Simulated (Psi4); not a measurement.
# Run report: AlNH6, molecular dynamics (part 1 of 2)

System: AlNH6 (Al(NH3)H3).
Method: M06-2X/6-31G, RKS (Psi4 1.11).

The geometry comes from this level: GFN2-xTB.

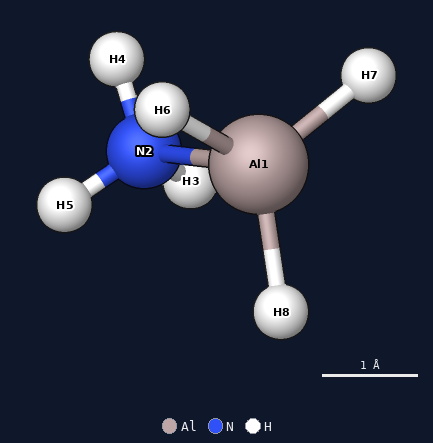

The structure as given in the input (ball-and-stick view, seen at a tilt; atoms are numbered from 1 in the order of the input). Sticks mark near contacts. Bond lengths as drawn: Al–H 1.57 Å, Al–N 2.05 Å and H–N 1.02 Å.

Input (run_ase.py):
```python
import numpy as np
from ase.calculators.psi4 import Psi4
from ase.io import read
from ase import units
from ase.md.velocitydistribution import MaxwellBoltzmannDistribution, Stationary
from ase.md.verlet import VelocityVerlet

a = read('alh6n.xyz')
calc = Psi4(atoms=a, method='m06-2x', basis='6-31G', memory='1600MB', num_threads=1, charge=0, multiplicity=1, label='alh6n', reference='rks')
a.calc = calc

MaxwellBoltzmannDistribution(a, temperature_K=1000.0, rng=np.random.default_rng(633))
Stationary(a)
dyn = VelocityVerlet(a, 1.0 * units.fs)
def show():
    ep, ek = a.get_potential_energy(), a.get_kinetic_energy()
    print(f'step {dyn.nsteps:3d}  Epot {ep:14.6f}  Ekin {ek:9.6f}  Etot {ep + ek:14.6f} eV  T {a.get_temperature():7.1f} K')
dyn.attach(show)
dyn.run(25)
```

File alh6n.xyz:
```
8
AlH6N
Al    -0.003210     0.003300    -1.081610
N      0.001320    -0.005080     0.971240
H     -0.947740     0.031660     1.336200
H      0.509990     0.801710     1.326690
H      0.448970    -0.846490     1.328250
H      1.552450    -0.025230    -1.294610
H     -0.753790     1.367490    -1.284780
H     -0.807980    -1.327350    -1.301380
```

Hardware: 1 thread of Intel Xeon @ 2.50GHz (Skylake/Cascade Lake), 16 GiB of memory available, shared host.

Launched with:
```bash
python run_ase.py
```

What the program printed:
```
gradient() will perform analytic gradient computation.

   => Loading Basis Set <=

    Name: 6-31G
    Role: ORBITAL
    Keyword: BASIS

         ---------------------------------------------------------
                                   SCF
                              RKS Reference
                        1 Threads,   1525 MiB Core
         ---------------------------------------------------------

  ==> Geometry <==

    Molecular point group: c1
    Full point group: C1

    Geometry (in Angstrom), charge = 0, multiplicity = 1:

       Center              X                  Y                   Z               Mass
    ------------   -----------------  -----------------  -----------------  -----------------
         AL          -0.019116492938     0.100753897805    -0.797745526331    26.981538530000
         N            0.058004454359    -0.182380577257     1.417627795285    14.003074004430
         H           -0.972342242221    -0.260630331224     1.572846686725     1.007825032230
         H            0.389271120165     0.753501810737     1.673882687160     1.007825032230
         H            0.670168965971    -0.938683230898     1.676474572265     1.007825032230
         H            1.535411340742     0.060599238391    -1.706602299357     1.007825032230
         H           -0.906722941990     1.465383505297    -0.561864838494     1.007825032230
         H           -1.009932812476    -1.243499397655    -0.994473692972     1.007825032230

  Running in c1 symmetry.

  Rotational constants: A =      1.51893  B =      0.26478  C =      0.26199 [cm^-1]
  Rotational constants: A =  45536.41643  B =   7938.01583  C =   7854.20455 [MHz]
  Nuclear repulsion =   58.926462951799664

  Charge       = 0
  Multiplicity = 1
  Electrons    = 26
  Nalpha       = 13
  Nbeta        = 13

  ==> Algorithm <==

  SCF Algorithm Type is DF.
  DIIS enabled.
  MOM disabled.
  Fractional occupation disabled.
  Guess Type is SAD.
  Energy threshold   = 1.00e-08
  Density threshold  = 1.00e-08
  Integral threshold = 1.00e-12

  ==> Primary Basis <==

  Basis Set: 6-31G
    Blend: 6-31G
    Number of shells: 24
    Number of basis functions: 34
    Number of Cartesian functions: 34
    Spherical Harmonics?: false
    Max angular momentum: 1

  ==> DFT Potential <==

   => LibXC <=

    Version 7.1.2

   => Composite Functional: M06-2X <=

    Deriv               =              1
    GGA                 =           TRUE
    Meta                =           TRUE

    Exchange Hybrid     =           TRUE
    MP2 Hybrid          =          FALSE

   => Exchange Functionals <=

    1.0000   XC_HYB_MGGA_X_M06_2X

   => Exact (HF) Exchange <=

    0.5400               HF

   => Correlation Functionals <=

    1.0000   XC_MGGA_C_M06_2X

   => LibXC Density Thresholds  <==

    XC_MGGA_C_M06_2X:  1.00E-12
    XC_HYB_MGGA_X_M06_2X:  1.00E-15

   => Molecular Quadrature <=

    Radial Scheme          =       TREUTLER
    Pruning Scheme         =           NONE
    Nuclear Scheme         =       TREUTLER

    Blocking Scheme        =         OCTREE
    BS radius alpha        =              1
    Pruning alpha          =              1
    Radial Points          =             75
    Spherical Points       =            302
    Total Points           =         174534
    Total Blocks           =           1336
    Max Points             =            256
    Max Functions          =             34
    Weights Tolerance      =       1.00E-15

   => Loading Basis Set <=

    Name: (6-31G AUX)
    Role: JKFIT
    Keyword: DF_BASIS_SCF

  ==> Integral Setup <==

  DFHelper Memory: AOs need 0.004 GiB; user supplied 0.732 GiB.
  SCF_SUBTYPE=INCORE selected. In-core MEM_DF algorithm will be used.
  Using in-core AOs.

  ==> MemDFJK: Density-Fitted J/K Matrices <==

    J tasked:                   Yes
    K tasked:                   Yes
    wK tasked:                   No
    Memory [MiB]:               749
    Algorithm:                 Core
    Schwarz Cutoff:           1E-12
    Mask sparsity (%):       0.1730
    Fitting Condition:        1E-10

   => Auxiliary Basis Set <=

  Basis Set: (6-31G AUX)
    Blend: CC-PVDZ-JKFIT
    Number of shells: 114
    Number of basis functions: 361
    Number of Cartesian functions: 361
    Spherical Harmonics?: false
    Max angular momentum: 3

  Cached 100.0% of DFT collocation blocks in 0.386 [GiB].

  Minimum eigenvalue in the overlap matrix is 2.9776993180E-02.
  Reciprocal condition number of the overlap matrix is 6.5144209049E-03.
    Using symmetric orthogonalization.

  ==> Pre-Iterations <==

  SCF Guess: Superposition of Atomic Densities via on-the-fly atomic UHF (no occupation information).

   -------------------------
    Irrep   Nso     Nmo
   -------------------------
     A         34      34
   -------------------------
    Total      34      34
   -------------------------

  ==> Iterations <==

                           Total Energy        Delta E     RMS |[F,P]|

   @DF-RKS iter SAD:  -299.93927826842969   -2.99939e+02   0.00000e+00
   @DF-RKS iter   1:  -300.57010556588358   -6.30827e-01   1.30803e-02 DIIS/ADIIS
   @DF-RKS iter   2:  -300.57735365517942   -7.24809e-03   1.28893e-02 DIIS/ADIIS
   @DF-RKS iter   3:  -300.66114525549733   -8.37916e-02   8.72247e-04 DIIS/ADIIS
   @DF-RKS iter   4:  -300.66161653742125   -4.71282e-04   7.65297e-05 DIIS
   @DF-RKS iter   5:  -300.66162405311218   -7.51569e-06   2.16999e-05 DIIS
   @DF-RKS iter   6:  -300.66162458735062   -5.34238e-07   3.45440e-06 DIIS
   @DF-RKS iter   7:  -300.66162460504438   -1.76938e-08   4.74274e-07 DIIS
   @DF-RKS iter   8:  -300.66162460533894   -2.94563e-10   5.40958e-08 DIIS
   @DF-RKS iter   9:  -300.66162460534275   -3.80851e-12   8.95602e-09 DIIS
  Energy and wave function converged.

  ==> Post-Iterations <==

   Electrons on quadrature grid:
      Ntotal   =   26.0000270928 ; deviation = 2.709e-05

    Orbital Energies [Eh]
    ---------------------

    Doubly Occupied:

       1A    -56.838895     2A    -14.824211     3A     -4.365601
       4A     -2.866730     5A     -2.864505     6A     -2.864127
       7A     -1.029884     8A     -0.634628     9A     -0.611114
      10A     -0.483260    11A     -0.382408    12A     -0.316072
      13A     -0.304225

    Virtual:

      14A      0.017905    15A      0.086410    16A      0.093798
      17A      0.109314    18A      0.138558    19A      0.169090
      20A      0.175021    21A      0.215127    22A      0.245677
      23A      0.263520    24A      0.281988    25A      0.709373
      26A      0.755410    27A      0.765677    28A      0.920154
      29A      0.941815    30A      0.970723    31A      1.024728
      32A      1.041775    33A      1.050660    34A      1.297328

    Final Occupation by Irrep:
              A
    DOCC [    13 ]
    NA   [    13 ]
    NB   [    13 ]

  @DF-RKS Final Energy:  -300.66162460534275

   => Energetics <=

    Nuclear Repulsion Energy =             58.9264629517996639
    One-Electron Energy =                -531.6314384222116587
    Two-Electron Energy =                 185.2258771412909937
    DFT Exchange-Correlation Energy =     -13.1825262762217452
    Empirical Dispersion Energy =           0.0000000000000000
    VV10 Nonlocal Energy =                  0.0000000000000000
    Total Energy =                       -300.6616246053427517

Computation Completed

Properties will be evaluated at   0.000000,   0.000000,   0.000000 [a0]

Properties computed using the SCF density matrix

 Multipole Moments:

 ------------------------------------------------------------------------------------
     Multipole            Electronic (a.u.)      Nuclear  (a.u.)        Total (a.u.)
 ------------------------------------------------------------------------------------

 L = 1.  Multiply by 2.5417464519 to convert [e a0] to [Debye]
 Dipole X            :          0.5376865           -0.2581929            0.2794936
 Dipole Y            :          0.1678275           -0.2460268           -0.0781992
 Dipole Z            :         -0.2340176            2.2921732            2.0581556
 Magnitude           :                                                    2.0785178

 ------------------------------------------------------------------------------------

	total time  =          6 seconds =       0.10 minutes

         ------------------------------------------------------------
                                   SCF GRAD
         ------------------------------------------------------------

  ==> Geometry <==

    Molecular point group: c1
    Full point group: C1

    Geometry (in Angstrom), charge = 0, multiplicity = 1:

       Center              X                  Y                   Z               Mass
    ------------   -----------------  -----------------  -----------------  -----------------
         AL          -0.019116492938     0.100753897805    -0.797745526331    26.981538530000
         N            0.058004454359    -0.182380577257     1.417627795285    14.003074004430
         H           -0.972342242221    -0.260630331224     1.572846686725     1.007825032230
         H            0.389271120165     0.753501810737     1.673882687160     1.007825032230
         H            0.670168965971    -0.938683230898     1.676474572265     1.007825032230
         H            1.535411340742     0.060599238391    -1.706602299357     1.007825032230
         H           -0.906722941990     1.465383505297    -0.561864838494     1.007825032230
         H           -1.009932812476    -1.243499397655    -0.994473692972     1.007825032230

  Nuclear repulsion =   58.926462951799664

  ==> Basis Set <==

  Basis Set: 6-31G
    Blend: 6-31G
    Number of shells: 24
    Number of basis functions: 34
    Number of Cartesian functions: 34
    Spherical Harmonics?: false
    Max angular momentum: 1

  ==> DFJKGrad: Density-Fitted SCF Gradients <==

    Gradient:                    1
    J tasked:                  Yes
    K tasked:                  Yes
    wK tasked:                  No
    Integrals threads:           1
    Memory [MiB]:             1144
    Schwarz Cutoff:          1E-12
    Fitting Condition:       1E-10

   => Auxiliary Basis Set <=

  Basis Set: (6-31G AUX)
    Blend: CC-PVDZ-JKFIT
    Number of shells: 114
    Number of basis functions: 361
    Number of Cartesian functions: 361
    Spherical Harmonics?: false
    Max angular momentum: 3

  ==> DFT Potential <==

   => LibXC <=

    Version 7.1.2

   => Composite Functional: M06-2X <=

    Deriv               =              1
    GGA                 =           TRUE
    Meta                =           TRUE

    Exchange Hybrid     =           TRUE
    MP2 Hybrid          =          FALSE

   => Exchange Functionals <=

    1.0000   XC_HYB_MGGA_X_M06_2X

   => Exact (HF) Exchange <=

    0.5400               HF

   => Correlation Functionals <=

    1.0000   XC_MGGA_C_M06_2X

   => LibXC Density Thresholds  <==

    XC_MGGA_C_M06_2X:  1.00E-12
    XC_HYB_MGGA_X_M06_2X:  1.00E-15

   => Molecular Quadrature <=

    Radial Scheme          =       TREUTLER
    Pruning Scheme         =           NONE
    Nuclear Scheme         =       TREUTLER

    Blocking Scheme        =         OCTREE
    BS radius alpha        =              1
    Pruning alpha          =              1
    Radial Points          =             75
    Spherical Points       =            302
    Total Points           =         174534
    Total Blocks           =           1336
    Max Points             =            256
    Max Functions          =             34
    Weights Tolerance      =       1.00E-15

  -Total Gradient:
     Atom            X                  Y                   Z
    ------   -----------------  -----------------  -----------------
       1       -0.001656710000     0.014601970491     0.005554496918
       2        0.014885783987    -0.029024335448     0.029736651638
       3       -0.027420352278     0.007845155057    -0.001917938936
       4        0.000481893508     0.011119284799    -0.007100878591
       5        0.004815308235     0.005480876056    -0.008315978537
       6        0.027121752767    -0.002558852566    -0.022536116179
       7       -0.008202246809     0.003259908675     0.003472869009
       8       -0.010143387203    -0.010753601319     0.000807994242

	total time  =          1 seconds =       0.02 minutes
```

Standard output:
```
step   0  Epot   -8181.939411  Ekin  1.154266  Etot   -8180.785146 eV  T  1116.2 K
step   1  Epot   -8181.879462  Ekin  1.095314  Etot   -8180.784148 eV  T  1059.2 K
step   2  Epot   -8181.711249  Ekin  0.930603  Etot   -8180.780647 eV  T   899.9 K
step   3  Epot   -8181.489476  Ekin  0.713391  Etot   -8180.776085 eV  T   689.9 K
step   4  Epot   -8181.285009  Ekin  0.512765  Etot   -8180.772244 eV  T   495.9 K
step   5  Epot   -8181.157607  Ekin  0.387134  Etot   -8180.770473 eV  T   374.4 K
step   6  Epot   -8181.135244  Ekin  0.364242  Etot   -8180.771002 eV  T   352.2 K
step   7  Epot   -8181.208972  Ekin  0.435859  Etot   -8180.773113 eV  T   421.5 K
step   8  Epot   -8181.343881  Ekin  0.568184  Etot   -8180.775697 eV  T   549.5 K
step   9  Epot   -8181.497657  Ekin  0.719589  Etot   -8180.778068 eV  T   695.9 K
step  10  Epot   -8181.629298  Ekin  0.848463  Etot   -8180.780835 eV  T   820.5 K
step  11  Epot   -8181.690787  Ekin  0.906960  Etot   -8180.783827 eV  T   877.1 K
step  12  Epot   -8181.641548  Ekin  0.858301  Etot   -8180.783247 eV  T   830.0 K
step  13  Epot   -8181.495332  Ekin  0.716425  Etot   -8180.778907 eV  T   692.8 K
step  14  Epot   -8181.320911  Ekin  0.546982  Etot   -8180.773929 eV  T   529.0 K
step  15  Epot   -8181.197336  Ekin  0.426143  Etot   -8180.771193 eV  T   412.1 K
step  16  Epot   -8181.164499  Ekin  0.391708  Etot   -8180.772791 eV  T   378.8 K
step  17  Epot   -8181.198848  Ekin  0.422714  Etot   -8180.776134 eV  T   408.8 K
step  18  Epot   -8181.254407  Ekin  0.477375  Etot   -8180.777032 eV  T   461.6 K
step  19  Epot   -8181.312275  Ekin  0.534636  Etot   -8180.777639 eV  T   517.0 K
step  20  Epot   -8181.354174  Ekin  0.574806  Etot   -8180.779367 eV  T   555.9 K
step  21  Epot   -8181.355558  Ekin  0.577518  Etot   -8180.778040 eV  T   558.5 K
step  22  Epot   -8181.332714  Ekin  0.557445  Etot   -8180.775269 eV  T   539.1 K
step  23  Epot   -8181.325574  Ekin  0.551745  Etot   -8180.773829 eV  T   533.6 K
step  24  Epot   -8181.357234  Ekin  0.582541  Etot   -8180.774693 eV  T   563.3 K
step  25  Epot   -8181.419530  Ekin  0.642830  Etot   -8180.776700 eV  T   621.6 K
```

Trajectory as extended XYZ (Å, eV, eV/Å), 26 frames, from step=0 to step=25:
```
8
Properties=species:S:1:pos:R:3:forces:R:3 step=0 energy=-8181.93948
Al   -0.0032    0.0033   -1.0816   -0.0052  -0.0124   0.3430
N     0.0013   -0.0051    0.9712    0.0213   0.0132   0.6362
H    -0.9477    0.0317    1.3362   -0.1821  -0.0060  -0.1478
H     0.5100    0.8017    1.3267    0.0883   0.1406  -0.1423
H     0.4490   -0.8465    1.3282    0.0729  -0.1474  -0.1478
H     1.5525   -0.0252   -1.2946    0.5522  -0.0115  -0.1810
H    -0.7538    1.3675   -1.2848   -0.2684   0.4880  -0.1786
H    -0.8080   -1.3274   -1.3014   -0.2839  -0.4685  -0.1818
8
Properties=species:S:1:pos:R:3:forces:R:3 step=1 energy=-8181.87953
Al   -0.0063    0.0046   -1.0837    0.6407  -0.0570   0.2685
N     0.0079   -0.0111    0.9663    0.1815  -0.1377   1.5152
H    -0.9286    0.0312    1.3520   -0.6974  -0.1819  -0.3489
H     0.4649    0.7883    1.4069    0.4450   0.2189  -0.5266
H     0.4389   -0.8478    1.3810    0.0408   0.0625  -0.5320
H     1.6022    0.0231   -1.3323   -0.1947  -0.0944  -0.0679
H    -0.7403    1.3815   -1.2692   -0.2974   0.4614  -0.1659
H    -0.8434   -1.3264   -1.3023   -0.1110  -0.2683  -0.1407
8
Properties=species:S:1:pos:R:3:forces:R:3 step=2 energy=-8181.71132
Al   -0.0093    0.0059   -1.0857    1.0699  -0.0281   0.1540
N     0.0147   -0.0172    0.9623    0.2807  -0.0170   2.5980
H    -0.9161    0.0290    1.3645   -0.9975  -0.3441  -0.6120
H     0.4241    0.7770    1.4821    0.6314   0.0634  -1.0339
H     0.4291   -0.8484    1.4287    0.0205   0.2162  -0.9079
H     1.6502    0.0706   -1.3707   -0.7821  -0.1984   0.0455
H    -0.7297    1.3999   -1.2553   -0.2843   0.3578  -0.1424
H    -0.8798   -1.3280   -1.3046    0.0770  -0.0479  -0.0940
```

Time and hardware: the Psi4 run behind this (8 atoms in its input) needed 3.2 min (wall time) on one thread of Intel Xeon Platinum 8259CL (Skylake/Cascade Lake). The machine was shared with other jobs.
